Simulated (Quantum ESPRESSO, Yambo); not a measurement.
# Quasiparticle gap of TeWS (2H monolayer (Janus)) in Yambo, part 3 of 3

Aim: the G0W0 gap of TeWS (2H monolayer (Janus)) on PBE with spin-orbit coupling, step by step.

Quantum ESPRESSO 7.5 and Yambo 5.3.0; PBE and many-body steps on it, plane waves. Known limits of the many-body steps: not at the basis limit.

So far. Step 3 (Bands along the symmetry lines): The gap is 1.152 eV, as in the run before at this level. Step 4 (Empty states on the mesh, 6×6×1 mesh, 146 bands): On this mesh the gap is 1.152 eV.

## 6. Screening and self-energy, 6×6×1 mesh, 146 bands, screening to 74.8 eV

G0W0 replaces the xc potential by the self-energy, built once from these orbitals. Only a window of levels is corrected, while the sums run over the empty bands that the input names.

This step: G0W0 on PBE with spin-orbit coupling, plane waves, norm-conserving pseudopotentials.

File gw3.in:

```
HF_and_locXC
gw0
dyson
ppa
em1d
rim_cut
rim_w
RandQpts= 3000000
RandGvec= 100 RL
CUTGeo= "slab z"
RandGvecW= 9 RL
EXXRLvcs= 88 Ry
VXCRLvcs= 352 Ry
Chimod= "HARTREE"
% BndsRnXp
 1 | 146 |
%
NGsBlkXp= 5.5 Ry
% LongDrXp
 1 | 1 | 0 |
%
% GbndRnge
 1 | 146 |
%
DysSolver= "n"
ExtendOut
PPAPntXp= 27.21138 eV
% QPkrange
 1 | 1 | 41 | 48 |
 7 | 7 | 41 | 48 |
%
```

The run is started by

```sh
OMP_NUM_THREADS=1 mpirun -n 4 yambo -F gw3.in -J gw3 -C gw3 > gw3.log
```

The program printed:

```text
 Yambo, version 5.3.0

 [02] CORE Variables Setup
 =========================

  [... cell, symmetries and grids as in the set-up ...]

  [02.05] Energies & Occupations
  ==============================

  [X] === General ===
  [X] Electronic Temperature                        :  0.000000  0.000000 [eV K]
  [X] Bosonic    Temperature                        :  0.000000  0.000000 [eV K]
  [X] Finite Temperature mode                       : no
  [X] El. density                                   :  0.27989E+24 [cm-3]
  [X] Fermi Level                                   :  2.443785 [eV]

  [X] === Gaps and Widths ===
  [X] Conduction Band Min                           :  1.151532 [eV]
  [X] Valence Band Max                              :  0.000000 [eV]
  [X] Filled Bands                                  :   44
  [X] Empty Bands                                   :   45  146
  [X] Direct Gap                                    :  1.284076 [eV]
  [X] Direct Gap localized at k                     :   7
  [X] Indirect Gap                                  :  1.151532 [eV]
  [X] Indirect Gap between kpts                     :   1   7
  [X] Last valence band width                       :  0.944628 [eV]
  [X] 1st conduction band width                     :  1.387342 [eV]

 [03] Transferred momenta grid and indexing
 ==========================================

 IBZ Q-points                                      :   7
 BZ  Q-points                                      :   36

 K/Q-points units:
 rlu = crystal or reduced units; cc = cartesian coordinates; iku = interal k-units

 Q [1]          [rlu]:  0.000000  0.000000  0.000000
 Q [2]          [rlu]:  0.91382E-17  0.16667       0.0000
 Q [3]          [rlu]:  0.18276E-16  0.33333       0.0000
 Q [4]          [rlu]: -0.27415E-16 -0.50000       0.0000
 Q [5]          [rlu]:  0.166667  0.166667  0.000000
 Q [6]          [rlu]:  0.166667  0.333333  0.000000
 Q [7]          [rlu]:  0.333333  0.333333  0.000000

 [04] Coloumb potential Random Integration (RIM)
 ===============================================

 Performing RIM of v_slab

  [04.01] RIM initialization
  ==========================

  * Diagonal components only detected *

  8 x (sBL volume)        :  0.051960 [a.u.]
  sBZ random points       :  3000000
  Points outside the sBZ  :  24001124
  RL volume               :  0.233818 [a.u.]
  Integrated volume       :  0.233807 [a.u.]

  [04.02] RIM integrals
  =====================

  Gamma point sphere radius             :  0.044606 [a.u.]
  Points outside the sphere             :  2398760
  [Int_sBZ(q=0) 1/q^2]*(Vol_sBZ)^(-1/3) =:  7.595424
                                 should be <:  7.795600

  Summary of Coulomb integrals for non-metallic bands |Q|[au] RIM/Bare

  Q [1] 0.100000E-4 0.974322 * Q [2] 0.189973 1.052778
  Q [5] 0.329043 1.037860 * Q [3] 0.379946 1.031177
  Q [6] 0.502622 1.019409 * Q [4] 0.569919 1.015517
  Q [7] 0.658086 1.011485
  Non-periodic chartesian directions : none
  Optical renormalization            :  30.23562 [au]
  Polarizability dimension           : length

 [05] Coloumb potential CutOffslab
 =================================

 Cut directionsZ
 Slab Cutoff:Z
 Symmetry test passed : yes

 [06] Dipoles
 ============

  [06.01] Setup: observables and procedures
  =========================================

  [WARNING] [x,Vnl] slows the Dipoles computation. To neglect it rename the ns.kb_pp file

 [07] Dynamic Dielectric Matrix (PPA)
 ====================================

 [WR./gw3//ndb.pp]---------------------------------------------------------------
  Brillouin Zone Q/K grids (IBZ/BZ)                :    7   36    7   36
  RL vectors                                       :  17995 [WF]
  Coulomb cutoff potential                         : slab z
  Electronic Temperature                           :  0.000000 [K]
  Bosonic    Temperature                           :  0.000000 [K]
  PPA    diel. fun.  energies                      : Perdew, Burke & Ernzerhof(X)+Perdew, Burke & Ernzerhof(C)
  wavefunctions                                    : Perdew, Burke & Ernzerhof(X)+Perdew, Burke & Ernzerhof(C)
  Global Gauge                                     : length
  X matrix size                                    :  293
  X band range                                     :    1  146
  X e/h energy range                               : -1.000000 -1.000000 [eV]
  X Time ordering                                  : R
  X Hxc Kernel                                     : HARTREE
  X Drude frequency                                :  0.000000  0.000000
  X poles                                          :  100.0000 [o/o]
  RL vectors in the sum                            :  17995
  [r,Vnl] included                                 : yes
  Field direction                                  :  0.707107E-5  0.707107E-5   0.00000
  BZ energy Double Grid                            : no
  BZ energy DbGd points                            : 0
  BZ Q point size factor                           : -1.000000
  X Optical Averaged directions                    : none

 [08] Local Exchange-Correlation + Non-Local Fock
 ================================================

 [VXC] Plane waves :  118015
 [EXS] Plane waves :  14875

 QP @ state[ 1 ] K range:  1  1
 QP @ state[ 1 ] b range:   41   48
 QP @ state[ 2 ] K range:   7   7
 QP @ state[ 2 ] b range:   41   48

 [xc] Functional : Perdew, Burke & Ernzerhof(X)+Perdew, Burke & Ernzerhof(C)
 [xc] LIBXC used to calculate xc functional
  PP Number of Atomic Species                      :  3
  NLCC RL compoments                               :  118015
  PP Number of Atomic Species                      :  3
  NLCC RL compoments                               :  118015

 [xc] E_xc :  -30.36148 [Ha]
      E_xc :  -60.72295 [Ry]

  Local XC kind (lXC) : Perdew, Burke & Ernzerhof(X)+Perdew, Burke & Ernzerhof(C)
  Non-Local XC kind (nlXC) : Hartree-Fock

  Corrections @ K [1] :  [eV]
 <41|nlXC|41> = -16.52641  0.97333E-18 <41|lXC|41> = -15.69147  0.81305E-17
 <42|nlXC|42> = -16.52642  0.11776E-16 <42|lXC|42> = -15.69147 -0.16595E-16
 <43|nlXC|43> = -14.77858 -0.80707E-17 <43|lXC|43> = -14.09220 -0.47204E-16
 <44|nlXC|44> = -14.77858 -0.37955E-18 <44|lXC|44> = -14.09220  0.000000
 <45|nlXC|45> = -10.61823  0.58804E-18 <45|lXC|45> = -14.96656  0.88508E-17
 <46|nlXC|46> = -10.61823  0.25767E-17 <46|lXC|46> = -14.96655  0.32269E-17
 <47|nlXC|47> = -10.61336  0.25471E-17 <47|lXC|47> = -15.02590  0.12446E-16
 <48|nlXC|48> = -10.61335  0.56375E-18 <48|lXC|48> = -15.02588  0.25815E-16

  Corrections @ K [7] :  [eV]
 <41|nlXC|41> = -16.74704 -0.10949E-17 <41|lXC|41> = -14.17596 -0.94408E-16
 <42|nlXC|42> = -16.61915 -0.44100E-17 <42|lXC|42> = -14.09810  0.47204E-16
 <43|nlXC|43> = -15.39696  0.80704E-17 <43|lXC|43> = -14.91042  0.000000
 <44|nlXC|44> = -14.33854 -0.62500E-17 <44|lXC|44> = -14.31232  0.000000
 <45|nlXC|45> = -11.66177  0.26821E-18 <45|lXC|45> = -15.92095 -0.94408E-16
 <46|nlXC|46> = -11.82125 -0.14264E-17 <46|lXC|46> = -15.93223  0.18882E-15
 <47|nlXC|47> = -9.961172  0.20186E-17 <47|lXC|47> = -14.51962  0.47204E-16
 <48|nlXC|48> = -10.03738 -0.21921E-17 <48|lXC|48> = -14.55657 -0.11801E-16

  [08.01] Hartree-Fock occupations report
  =======================================

  [Hartree-Fock] === General ===
  [Hartree-Fock] Electronic Temperature             :  0.000000  0.000000 [eV K]
  [Hartree-Fock] Bosonic    Temperature             :  0.000000  0.000000 [eV K]
  [Hartree-Fock] Finite Temperature mode            : no
  [Hartree-Fock] El. density                        :  0.27989E+24 [cm-3]
  [Hartree-Fock] Fermi Level                        :  2.443785 [eV]

  [Hartree-Fock] === Gaps and Widths ===
  [Hartree-Fock] Conduction Band Min                :  1.201687 [eV]
  [Hartree-Fock] Valence Band Max                   : -0.158767 [eV]
  [Hartree-Fock] Filled Bands                       :   44
  [Hartree-Fock] Empty Bands                        :   45  146
  [Hartree-Fock] Direct Gap                         :  1.670009 [eV]
  [Hartree-Fock] Direct Gap localized at k          :   5
  [Hartree-Fock] Indirect Gap                       :  1.360454 [eV]
  [Hartree-Fock] Indirect Gap between kpts          :   7   5
  [Hartree-Fock] Last valence band width            :  0.785861 [eV]
  [Hartree-Fock] 1st conduction band width          :  5.685513 [eV]

 [09] Dyson equation: Newton solver
 ==================================

  [09.01] RIM-W interpolation
  ===========================

  [WARNING] RIM-W works only for 2D semiconductors with slab cutoff
  Found compatible q grid: 2D
  q_min[ 1 ]:  0.16667      0.11904E-11   0.0000     [rlu]
   0.166667  0.083333  0.000000 [iku]
  q_min[ 2 ]:  0.91382E-17  0.16667       0.0000     [rlu]
   0.91382E-17  0.16667       0.0000     [iku]
  G-vectors :   9
  G-vectors loaded:   63
  Number of interpolated frequencies:  2

  Evaluating coefficients q = 0
  Evaluating coefficients q = 0

  [09.02] RIM-W integrals
  =======================

  8 x (sBL volume)        :  0.051960 [a.u.]
  sBZ random points       :  3000000
  Points outside the sBZ  :  24001124
  RL volume               :  0.233818 [a.u.]
  Integrated volume       :  0.233807 [a.u.]

  [09.03] RIM integrals
  =====================

  Comparison between head Wc = W - v averages: < Wc > [au] RIM-W/RIM

   < -Wc [Q = 1] > 0.433101E-1 0.725469E-4 * < -Wc [Q = 2] > 0.005647 0.005450
   < -Wc [Q = 3] > 0.100073E-2 0.981390E-3 * < -Wc [Q = 4] > 0.338459E-3 0.334916E-3
   < -Wc [Q = 5] > 0.001455 0.001420 * < -Wc [Q = 6] > 0.477962E-3 0.472567E-3
   < -Wc [Q = 7] > 0.227840E-3 0.226335E-3

  Comparison between head Wc = W - v averages: < Wc > [au] RIM-W/RIM

   < -Wc [G = 1,G`=0] > 0.433101E-1 0.725469E-4 * < -Wc [G = 2,G`=0] >-0.002595 0.000000
   < -Wc [G = 3,G`=0] >-0.002595 0.000000 * < -Wc [G = 4,G`=0] >-0.156633E-4  0.00000
   < -Wc [G = 5,G`=0] >-0.156592E-4  0.00000 * < -Wc [G = 6,G`=0] > 0.174228E-3  0.00000
   < -Wc [G = 7,G`=0] > 0.174229E-3  0.00000 * < -Wc [G = 8,G`=0] >-0.216938E-4  0.00000
   < -Wc [G = 9,G`=0] >-0.216949E-4  0.00000

 [10] G0W0 (W PPA)
 =================

 [  GW  ] Bands range     :    1  146
 [GW/PPA] G damping       :  0.100000 [eV]

 QP @ state[ 1 ] K range:  1  1
 QP @ state[ 1 ] b range:   41   48
 QP @ state[ 2 ] K range:   7   7
 QP @ state[ 2 ] b range:   41   48

  Sc/G bands                                       :    1  146
  Sc/G damping                                     :  0.100000 ev
  Sc bands terminator                              : no
  Sx RL components                                 :  14875

  QP @ state[ 1 ] K range                          :  1  1
  QP @ state[ 1 ] b range                          :   41   48
  QP @ state[ 2 ] K range                          :   7   7
  QP @ state[ 2 ] b range                          :   41   48
  GF energies kind                                 : Perdew, Burke & Ernzerhof(X)+Perdew, Burke & Ernzerhof(C)
  GF WF`s kind                                     : Perdew, Burke & Ernzerhof(X)+Perdew, Burke & Ernzerhof(C)
  Xs energies kind                                 : Perdew, Burke & Ernzerhof(X)+Perdew, Burke & Ernzerhof(C)
  Xs WF`s kind                                     : Perdew, Burke & Ernzerhof(X)+Perdew, Burke & Ernzerhof(C)

 [14] Game Over & Game summary
```

Numbers from this step:

| Item | Value |
| --- | --- |
| G0W0 gap on the points computed | 2.144 eV |
| starting gap on the mesh | 1.152 eV |
| k of the valence top | 0, 0, 0 |
| k of the conduction bottom | 0.3333, 0.3333, 0 |
| least direct G0W0 gap on the computed points | 2.164 eV |
| Z at the valence top | 0.7394 |
| Z at the conduction bottom | 0.7339 |

The gap on the mesh goes from 1.15 eV to 2.14 eV, a correction of +0.99 eV.

Limits: finite bands, cutoff and mesh. v1 is the top filled band, c1 the lowest empty one. The levels before and after the correction (eV, zero at the valence-band top of each column):

|  | conduction bottom | valence top |
| --- | --- | --- |
| Kohn-Sham | 1.15 | 0.00 |
| G0W0 | 2.14 | 0.00 |

|  | level | energy (eV) |
| --- | --- | --- |
| Kohn-Sham | Γ v3 | -0.899 |
| Kohn-Sham | Γ v2-v1 | 0.000 |
| Kohn-Sham | Γ c1-c2 | 2.539 |
| Kohn-Sham | Γ c3 | 2.590 |
| Kohn-Sham | (0.333 0.333 0) v3 | -2.249 |
| Kohn-Sham | (0.333 0.333 0) v2 | -0.556 |
| Kohn-Sham | (0.333 0.333 0) v1 | -0.133 |
| Kohn-Sham | (0.333 0.333 0) c1 | 1.152 |
| Kohn-Sham | (0.333 0.333 0) c2 | 1.181 |
| Kohn-Sham | (0.333 0.333 0) c3 | 2.359 |
| G0W0 | Γ v3 | -0.703 |
| G0W0 | Γ v2-v1 | 0.000 |
| G0W0 | Γ c1-c2 | 3.391 |
| G0W0 | Γ c3 | 3.436 |
| G0W0 | (0.333 0.333 0) v3 | -2.547 |
| G0W0 | (0.333 0.333 0) v2 | -0.396 |
| G0W0 | (0.333 0.333 0) v1 | -0.020 |
| G0W0 | (0.333 0.333 0) c1 | 2.144 |
| G0W0 | (0.333 0.333 0) c2 | 2.169 |
| G0W0 | (0.333 0.333 0) c3 | 3.226 |

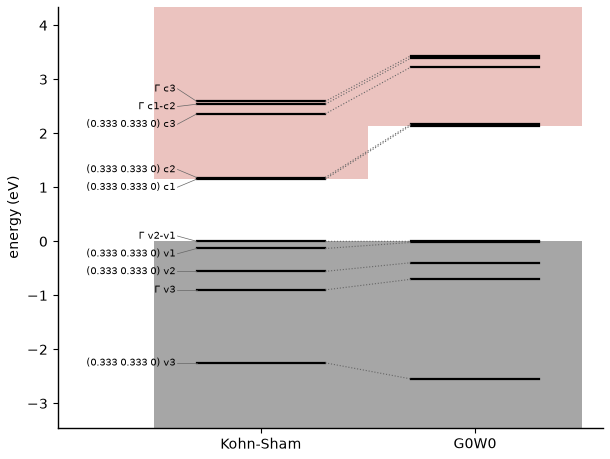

Levels before and after the correction. Shaded: valence and conduction bands.

## 7. Where the time went

Times are wall times on the hardware named with each run, good to a factor of about two.

| step | time | memory (GiB) |
| --- | --- | --- |
| ground state | 2.7 min | 1.9 |
| bands along the symmetry lines | 64 s | 1.1 |
| empty states on the mesh | 94 s | 1.9 |

## 8. What came out

```json
{
 "PBE gap": "1.15 eV, indirect",
 "G0W0 gap on the mesh": "2.14 eV",
 "GW settings": "6×6×1 mesh, 146 bands, screening to 74.8 eV, Godby-Needs plasmon pole",
 "known limits": "not at the basis limit"
}
```

In words: G0W0 moves the gap on the mesh from 1.15 eV to 2.14 eV (+0.99 eV), with Z of 0.74 and 0.73 at the edges. Only 2 of the mesh's irreducible points were corrected, so a valley elsewhere could overtake. The dearest step here is «screening and self-energy». Bands and cutoff are finite, so the gap is not at the basis limit. The miss can reach some tenths of an eV and take either sign; the mesh is an error of its own. In the G0W0 run levels were corrected at 2 k points alone, so a gap called «on the mesh» is the least over those, and an edge elsewhere would be missed.

[Paths, hosts, dates, memory and timing lines, banners, echoed tables and standing remarks are left out of the program output.]

[Logs are printed without paths, hosts, clocks, repeated set-up lines and the standing remarks that a program may print on its own settings, such as how far it seeks lower states.]

[Runs of the session that timed out or met a known fault of the program may be left out.]

[Hosts, paths, dates, database ids (printed as entryN), source tags and the programs' standing remarks are cut or masked in the printed files.]
